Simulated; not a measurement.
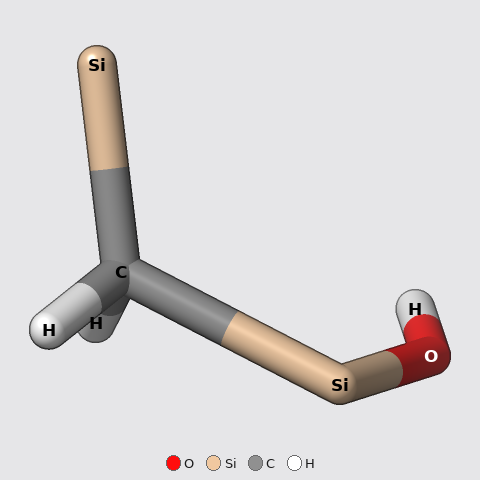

Charge +1, singlet. The geometry was computed by an optimisation with PBE0-D4/def2-TZVP. No frequency run is at hand to confirm it as a minimum. Level of theory: RKS PBE-D4/def2-TZVPP.

Computed properties:

The species is CH₃OSi₂⁺.
- dispersion correction: −15.9 kJ/mol

Cost: the PBE-D4/def2-TZVPP run behind this (7 atoms in its input) took 2.4 s (wall time) on 2 threads of Arm Neoverse V1. The host was shared, and the program was a development build.
